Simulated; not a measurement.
# Into the barrier: Co/BN/Co

The density of states of Co/BN/Co, layer by layer along the current (PBE). Dotted lines bound the barrier, the dashed one is the Fermi level; the scale's end colour stands for higher values too. The parts are Co hcp (0001), BN zinc blende (111) and Co hcp (0001). To fit on one net, parts of the stack are strained in the plane by up to 1.5 %. The stack stands between vacuum, so its outermost layers are free surfaces.

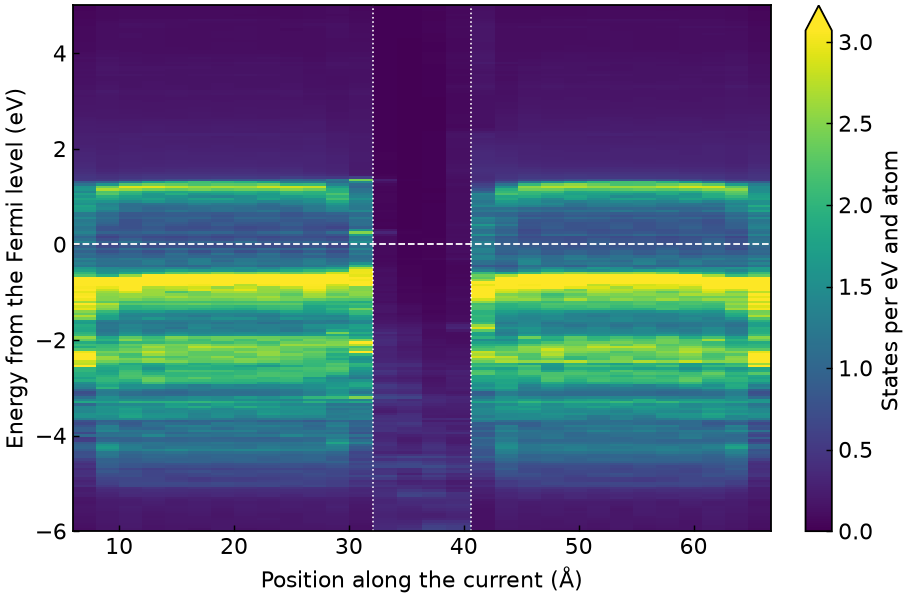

Within 0.15 eV of the Fermi level the layers inside the left electrode have about 0.84 states per eV and atom and those inside the right one about 0.81; the barrier's first layer has 0.089 (B/N), its last one 0.11 (B/N), and those between them about 0.020.

Values given without a source come from calculations.

The run (SCF, transmission and DOS, PBE, spin-polarised, Co13B2N2, 34 atoms, k-mesh 12×12×1, cutoff 420 eV) took 16 min on 4 threads of Arm Neoverse V1, shared host.
